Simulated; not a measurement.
# Nudged elastic band, with input and output: TaH₃Cl₃OF

TaH₃Cl₃OF, computed with RHF/def2-SVP.

It belongs to a series of runs on one base structure; here: band between the two ends.

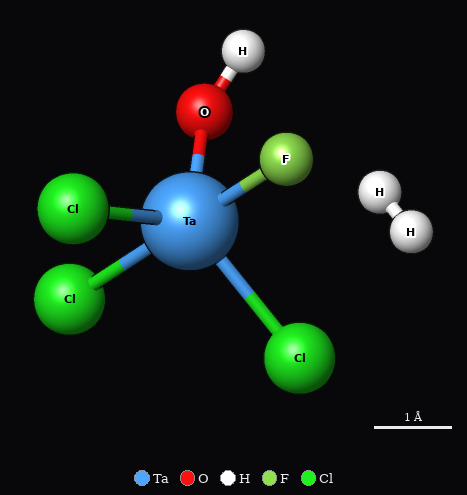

**Figure 1.** The structure as given in the input (ball-and-stick view, seen at a tilt). Sticks mark near contacts.

## The input
```yaml
crystal:
  periodic: [false, false, false]
  atoms:
    - { symbol: Ta, position_ang: [-0.183218, 0.41242, 0.006638] }
    - { symbol: O, position_ang: [1.663778, 0.315382, -0.080688] }
    - { symbol: H, position_ang: [2.38154, 0.157061, 0.518399] }
    - { symbol: F, position_ang: [-0.052825, 0.079116, 1.860626] }
    - { symbol: Cl, position_ang: [-0.356348, 0.822951, -2.301968] }
    - { symbol: Cl, position_ang: [-1.162375, 2.446932, 0.518445] }
    - { symbol: Cl, position_ang: [-1.425014, -1.534831, -0.172767] }
    - { symbol: H, position_ang: [1.745899, -3.340281, -0.795461] }
    - { symbol: H, position_ang: [2.329264, -2.935148, -1.026423] }
basis:
  gaussian: { orbitals: def2-SVP }
hamiltonian:
  xc: hf
neb:
  order_check: false
  images: 5
  f_tol: 0.03
  max_iterations: 56
  final_atoms:
    - { symbol: Ta, position_ang: [-0.24370193, -0.50128596, -0.13238874] }
    - { symbol: O, position_ang: [2.03598738, -0.24471619, -0.09758293] }
    - { symbol: H, position_ang: [2.46161457, 0.58178884, 0.09869692] }
    - { symbol: F, position_ang: [0.00527435, -1.11329262, 1.62547728] }
    - { symbol: Cl, position_ang: [-0.17150076, -0.11564549, -2.45829952] }
    - { symbol: Cl, position_ang: [0.08332183, 1.78163001, 0.46982237] }
    - { symbol: Cl, position_ang: [-2.46812254, -1.07321764, -0.10802349] }
    - { symbol: H, position_ang: [0.56716581, -1.97647577, -0.55824851] }
    - { symbol: H, position_ang: [2.67066229, -0.91518316, -0.31265239] }
  initial_path:
    images:
      - { positions_ang: [[-0.183218, 0.41242, 0.006638], [1.663778, 0.315382, -0.080688], [2.38154, 0.157061, 0.518399], [-0.052825, 0.079116, 1.860626], [-0.356348, 0.822951, -2.301968], [-1.162375, 2.446932, 0.518445], [-1.425014, -1.534831, -0.172767], [1.745899, -3.340281, -0.795461], [2.329264, -2.935148, -1.026423]] }
      - { positions_ang: [[-0.11993708, 0.27589758, 0.009256], [1.90115759, 0.20609974, -0.06758254], [2.49704045, -0.07820232, 0.59180627], [-0.01786149, 0.05100763, 1.88839738], [-0.25474201, 0.55302406, -2.35291258], [-1.17957504, 2.34787843, 0.36303302], [-1.36402184, -1.73258801, -0.10351277], [1.37531297, -2.80407931, -0.86007895], [2.10332746, -2.39543581, -0.94160484]] }
      - { positions_ang: [[-0.05665617, 0.13937515, 0.01187401], [2.13853717, 0.09681748, -0.05447708], [2.6125409, -0.31346563, 0.66521353], [0.01710202, 0.02289927, 1.91616877], [-0.15313602, 0.28309713, -2.40385715], [-1.19677509, 2.24882487, 0.20762104], [-1.30302968, -1.93034502, -0.03425854], [1.00472694, -2.26787762, -0.9246969], [1.87739093, -1.85572362, -0.85678668]] }
      - { positions_ang: [[0.00662475, 0.00285273, 0.01449201], [2.37591676, -0.01246479, -0.04137162], [2.72804134, -0.54872895, 0.7386208], [0.05206553, -0.0052091, 1.94394015], [-0.05153004, 0.01317019, -2.45480173], [-1.21397513, 2.1497713, 0.05220906], [-1.24203752, -2.12810202, 0.0349957], [0.63414091, -1.73167594, -0.98931486], [1.65145439, -1.31601143, -0.77196851]] }
      - { positions_ang: [[-0.07681748, -0.1651935, -0.03446824], [2.26260696, -0.08988192, -0.06010872], [2.63923242, -0.17188968, 0.52531284], [0.03646847, -0.37457027, 1.83778586], [-0.09152028, -0.02976837, -2.45596766], [-0.78154281, 2.02705754, 0.1914135], [-1.65073252, -1.7764739, -0.01267737], [0.61181588, -1.81327588, -0.84562607], [1.99119036, -1.18240201, -0.61886314]] }
      - { positions_ang: [[-0.1602597, -0.33323973, -0.08342849], [2.14929717, -0.16729906, -0.07884582], [2.55042349, 0.20494958, 0.31200488], [0.02087141, -0.74393145, 1.73163157], [-0.13151052, -0.07270693, -2.45713359], [-0.34911049, 1.90434377, 0.33061793], [-2.05942753, -1.42484577, -0.06035043], [0.58949084, -1.89487583, -0.70193729], [2.33092632, -1.04879259, -0.46575776]] }
      - { positions_ang: [[-0.24370193, -0.50128596, -0.13238874], [2.03598738, -0.24471619, -0.09758293], [2.46161457, 0.58178884, 0.09869692], [0.00527435, -1.11329262, 1.62547728], [-0.17150076, -0.11564549, -2.45829952], [0.08332183, 1.78163001, 0.46982237], [-2.46812254, -1.07321764, -0.10802349], [0.56716581, -1.97647577, -0.55824851], [2.67066229, -0.91518316, -0.31265239]] }
```

Run on 2 threads of AMD EPYC (Zen 3), 32 GiB of memory available, shared host.

Command:
```bash
dft run input.yaml --threads 2 --pin off --max-ram 3072MiB --backend cpu --events-out ev --progress --plain --runs-dir out
```

## Log
```
Engine: dft, x86_64-unknown-linux-gnu
Functional definition: HF
  exchange = exact_x
  correlation = 0
1306 factors; integrals over basis functions are off by at most 3.0e-4 eV
mean field evaluation 1: about -43820.0629 eV, gradient 5.6e1 eV
mean field evaluation 2: about -43820.2363 eV, gradient 5.7e1 eV
mean field evaluation 4: about -43827.0596 eV, gradient 3.2e0 eV
mean field evaluation 8: about -43827.1217 eV, gradient 4.0e-1 eV
mean field -43827.12262300 eV, -1610.6170493044 hartree, gradient 2.0e-5 eV, S^2 0.000000; 0 other end points of the search recorded, 0 dependent functions left out
the calculation of the forces begins
reference -43827.12262300 eV, -1610.6170493044 hartree; 42, 42 occupied and 87, 87 virtual orbitals, 1306 factors
1308 factors; integrals over basis functions are off by at most 1.2e-3 eV
mean field evaluation 16: about -43820.8036 eV, gradient 5.0e1 eV
mean field -43826.86156573 eV, -1610.6074556268 hartree, gradient 7.0e-5 eV, S^2 0.000000; 0 other end points of the search recorded, 0 dependent functions left out
[... from here on the field's lines of each further geometry are left out, up to the last ...]
NEB iter   1: max|band force component| = 3.389e1 eV/Å  barrier→ = 6.7822 eV  barrier← = 6.5211 eV  Δτ_max = 0.2000 Å  (289 SCF iters)
NEB iter   2: max|band force component| = 4.002e0 eV/Å  barrier→ = 3.0310 eV  barrier← = 2.7699 eV  Δτ_max = 0.2000 Å  (220 SCF iters)
NEB iter   3: max|band force component| = 2.350e0 eV/Å  barrier→ = 1.7191 eV  barrier← = 1.4580 eV  Δτ_max = 0.2000 Å  (205 SCF iters)
NEB iter   4: max|band force component| = 1.392e0 eV/Å  barrier→ = 1.4387 eV  barrier← = 1.1776 eV  Δτ_max = 0.1999 Å  (202 SCF iters)
NEB iter   5: max|band force component| = 3.717e0 eV/Å  barrier→ = 1.1948 eV  barrier← = 0.9338 eV  Δτ_max = 0.1017 Å  (210 SCF iters)
NEB iter   6: max|band force component| = 1.077e0 eV/Å  barrier→ = 1.0617 eV  barrier← = 0.8006 eV  Δτ_max = 0.1951 Å  (208 SCF iters)
NEB iter   7: max|band force component| = 5.432e-1 eV/Å  barrier→ = 0.8956 eV  barrier← = 0.6346 eV  Δτ_max = 0.1492 Å  (203 SCF iters)
NEB iter   8: max|band force component| = 7.923e-1 eV/Å  barrier→ = 0.9948 eV  barrier← = 0.7337 eV  CI = image 4  Δτ_max = 0.2000 Å  (207 SCF iters)
NEB iter   9: max|band force component| = 1.218e0 eV/Å  barrier→ = 1.3252 eV  barrier← = 1.0641 eV  CI = image 4  Δτ_max = 0.0990 Å  (200 SCF iters)
NEB iter  10: max|band force component| = 2.189e0 eV/Å  barrier→ = 1.4920 eV  barrier← = 1.2310 eV  CI = image 4  Δτ_max = 0.2000 Å  (206 SCF iters)
NEB iter  11: max|band force component| = 1.300e0 eV/Å  barrier→ = 1.7916 eV  barrier← = 1.5306 eV  CI = image 4  Δτ_max = 0.1621 Å  (202 SCF iters)
NEB iter  12: max|band force component| = 8.234e-1 eV/Å  barrier→ = 1.9017 eV  barrier← = 1.6406 eV  CI = image 4  Δτ_max = 0.1385 Å  (204 SCF iters)
NEB iter  13: max|band force component| = 1.116e0 eV/Å  barrier→ = 1.8860 eV  barrier← = 1.6250 eV  CI = image 4  Δτ_max = 0.0719 Å  (205 SCF iters)
NEB iter  14: max|band force component| = 2.987e-1 eV/Å  barrier→ = 1.8525 eV  barrier← = 1.5914 eV  CI = image 4  Δτ_max = 0.0371 Å  (206 SCF iters)
NEB iter  15: max|band force component| = 8.806e-2 eV/Å  barrier→ = 1.8454 eV  barrier← = 1.5843 eV  CI = image 4  Δτ_max = 0.0162 Å  (198 SCF iters)
NEB iter  16: max|band force component| = 4.947e-2 eV/Å  barrier→ = 1.8442 eV  barrier← = 1.5832 eV  CI = image 4  Δτ_max = 0.0405 Å  (195 SCF iters)
NEB iter  17: max|band force component| = 1.012e-1 eV/Å  barrier→ = 1.8443 eV  barrier← = 1.5833 eV  CI = image 4  Δτ_max = 0.0181 Å  (208 SCF iters)
the calculation of the forces begins
reference -43826.65356458 eV, -1610.5998117254 hartree; 42, 42 occupied and 87, 87 virtual orbitals, 1307 factors
1306 factors; integrals over basis functions are off by at most 1.4e-3 eV
mean field -43825.27935574 eV, -1610.5493104822 hartree, gradient 1.4e-5 eV, S^2 0.000000; 1 other end points of the search recorded, 0 dependent functions left out
the calculation of the forces begins
reference -43825.27935574 eV, -1610.5493104822 hartree; 42, 42 occupied and 87, 87 virtual orbitals, 1306 factors
NEB iter  18: max|band force component| = 2.459e-2 eV/Å  barrier→ = 1.8433 eV  barrier← = 1.5822 eV  CI = image 4  Δτ_max = 0.0000 Å  (397 SCF iters)
```

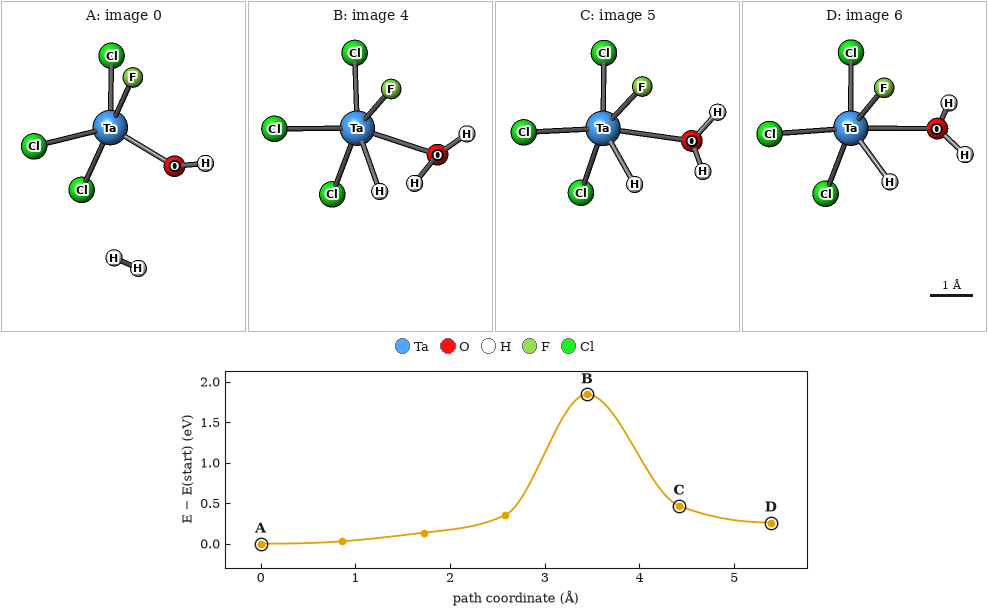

**Figure 2.** Images of the last band (counted from 0; ball-and-stick, seen at a tilt) above the energy along the path; the line is a cubic interpolation that uses the forces. The highest image is number 4, 1.843 eV above the start and 1.582 eV above the end (the climbing image); the end lies 0.261 eV above the start. The path is 5.39 Å long. The band converged in 18 iterations.

```
Total energy: -43825.27935574 eV, -1610.5493104822 hartree
Atom 0 at    -0.036529    -0.251925    -0.170107 Å, force     0.014015     0.018900    -0.000413 eV/Å
Atom 1 at     2.028409    -0.013778    -0.259832 Å, force    -0.010614     0.007595     0.011505 eV/Å
Atom 2 at     2.520144     0.120462     0.542947 Å, force     0.006767     0.003127    -0.004048 eV/Å
Atom 3 at     0.381152    -0.677752     1.617359 Å, force    -0.000088    -0.004225    -0.001148 eV/Å
Atom 4 at    -0.019111    -0.022552    -2.490394 Å, force    -0.001909     0.001459    -0.003441 eV/Å
Atom 5 at    -0.702369     1.908714     0.339837 Å, force     0.001973    -0.008919    -0.003606 eV/Å
Atom 6 at    -1.948183    -1.541189    -0.100867 Å, force    -0.007385    -0.003839     0.001207 eV/Å
Atom 7 at     0.987820    -1.889962    -0.521230 Å, force     0.000236    -0.007470     0.002184 eV/Å
Atom 8 at     1.729368    -1.208417    -0.430913 Å, force    -0.002997    -0.006628    -0.002239 eV/Å
Dipole moment:     0.459249    -0.049783     0.191424 e Å
this run last wrote the band of iteration 18 to [file]
```

## The last band as extended XYZ (Å, eV, eV/Å)
```
9
Properties=species:S:1:pos:R:3:forces:R:3 image=0 energy=-43827.12262
Ta   -0.1832    0.4124    0.0066    0.0239  -0.0069   0.0205
O     1.6638    0.3154   -0.0807   -0.0115   0.0074  -0.0111
H     2.3815    0.1571    0.5184   -0.0052  -0.0001  -0.0023
F    -0.0528    0.0791    1.8606   -0.0109  -0.0005  -0.0083
Cl   -0.3563    0.8230   -2.3020    0.0003  -0.0013   0.0046
Cl   -1.1624    2.4469    0.5184    0.0029  -0.0002  -0.0024
Cl   -1.4250   -1.5348   -0.1728    0.0003   0.0016  -0.0022
H     1.7459   -3.3403   -0.7955    0.0003   0.0023   0.0016
H     2.3293   -2.9351   -1.0264   -0.0001  -0.0023  -0.0005
9
Properties=species:S:1:pos:R:3:forces:R:3 image=1 energy=-43827.09364
Ta   -0.1002    0.2812   -0.0398   -0.0160   0.0115   0.0013
O     1.7553    0.3038   -0.1291    0.0047  -0.0141   0.0054
H     2.4514    0.1482    0.4963   -0.0123  -0.0085  -0.0067
F     0.0950   -0.1591    1.7865   -0.0167   0.0384   0.0129
Cl   -0.2437    0.6502   -2.3559   -0.0181   0.0295   0.0043
Cl   -1.0986    2.2796    0.5161   -0.0063   0.0147   0.0026
Cl   -1.4339   -1.6140   -0.2229    0.0199  -0.0024  -0.0035
H     1.4620   -2.9419   -0.6726    0.0231  -0.0361  -0.0058
H     2.0535   -2.5244   -0.8518    0.0217  -0.0330  -0.0105
9
Properties=species:S:1:pos:R:3:forces:R:3 image=2 energy=-43826.98694
Ta   -0.0278    0.1620   -0.0683   -0.0051   0.0332   0.0055
O     1.8222    0.4164   -0.1069   -0.0160   0.0057   0.0064
H     2.5352    0.2290    0.4887   -0.0069   0.0014  -0.0072
F     0.2661   -0.4978    1.6756   -0.0151   0.0407   0.0145
Cl   -0.0652    0.3399   -2.4064   -0.0146   0.0379   0.0102
Cl   -1.0217    2.1337    0.5061   -0.0229   0.0271   0.0068
Cl   -1.6237   -1.5517   -0.2084    0.0241  -0.0008  -0.0084
H     1.2333   -2.6211   -0.6053    0.0306  -0.0679  -0.0027
H     1.8223   -2.1870   -0.7483    0.0259  -0.0774  -0.0252
9
Properties=species:S:1:pos:R:3:forces:R:3 image=3 energy=-43826.76766
Ta    0.0426   -0.0194   -0.1230    0.0682   0.1868   0.0323
O     1.8876    0.3690   -0.1293   -0.1101   0.2627   0.0902
H     2.5699    0.2309    0.5132    0.0472   0.0636  -0.0315
F     0.3736   -0.7005    1.6060   -0.0026   0.0033  -0.0094
Cl    0.0114    0.0418   -2.4647    0.0253   0.0269   0.0191
Cl   -0.8937    1.9843    0.4065   -0.1109   0.0786   0.0267
Cl   -1.7615   -1.5489   -0.1474    0.1182   0.0299  -0.0167
H     1.0643   -2.2018   -0.5678    0.0557  -0.2251  -0.0180
H     1.6464   -1.7318   -0.5666   -0.0911  -0.4267  -0.0928
9
Properties=species:S:1:pos:R:3:forces:R:3 image=4 energy=-43825.27936
Ta   -0.0365   -0.2519   -0.1701    0.0140   0.0189  -0.0004
O     2.0284   -0.0138   -0.2598   -0.0106   0.0076   0.0115
H     2.5201    0.1205    0.5429    0.0068   0.0031  -0.0040
F     0.3812   -0.6778    1.6174   -0.0001  -0.0042  -0.0011
Cl   -0.0191   -0.0226   -2.4904   -0.0019   0.0015  -0.0034
Cl   -0.7024    1.9087    0.3398    0.0020  -0.0089  -0.0036
Cl   -1.9482   -1.5412   -0.1009   -0.0074  -0.0038   0.0012
H     0.9878   -1.8900   -0.5212    0.0002  -0.0075   0.0022
H     1.7294   -1.2084   -0.4309   -0.0030  -0.0066  -0.0022
9
Properties=species:S:1:pos:R:3:forces:R:3 image=5 energy=-43826.65357
Ta   -0.2170   -0.4190   -0.1753   -0.1101  -0.1125  -0.0058
O     2.0523   -0.1114   -0.2459    0.0290  -0.0230   0.0428
H     2.5034    0.2082    0.5280   -0.0394   0.1047  -0.0103
F     0.2792   -0.8058    1.6042   -0.0623  -0.0803  -0.0098
Cl   -0.1333   -0.0742   -2.4930   -0.0592  -0.0398  -0.0047
Cl   -0.2825    1.9024    0.3363    0.1752  -0.0328  -0.0172
Cl   -2.2777   -1.3867   -0.0459   -0.1593   0.0228   0.0152
H     0.6503   -1.9017   -0.5477   -0.1541  -0.0003  -0.0102
H     2.3660   -0.9882   -0.4338    0.3802   0.1613   0.0000
9
Properties=species:S:1:pos:R:3:forces:R:3 image=6 energy=-43826.86157
Ta   -0.2437   -0.5013   -0.1324   -0.0007   0.0034  -0.0035
O     2.0360   -0.2447   -0.0976    0.0002   0.0005   0.0007
H     2.4616    0.5818    0.0987   -0.0009   0.0006  -0.0004
F     0.0053   -1.1133    1.6255   -0.0003  -0.0010   0.0026
Cl   -0.1715   -0.1156   -2.4583    0.0005  -0.0003   0.0025
Cl    0.0833    1.7816    0.4698    0.0002  -0.0003   0.0001
Cl   -2.4681   -1.0732   -0.1080   -0.0005   0.0001  -0.0005
H     0.5672   -1.9765   -0.5582    0.0011  -0.0024   0.0001
H     2.6707   -0.9152   -0.3127    0.0004  -0.0006  -0.0016
```

## Summary

- outcome: converged
- highest image above the start: 1.843 eV
- highest image above the end: 1.582 eV
- wall time: 5.7 min (CPU time 11 min)
- peak memory: 0.36 GiB

## Notes

Whether the highest image is a saddle point, and of what order, was not checked.
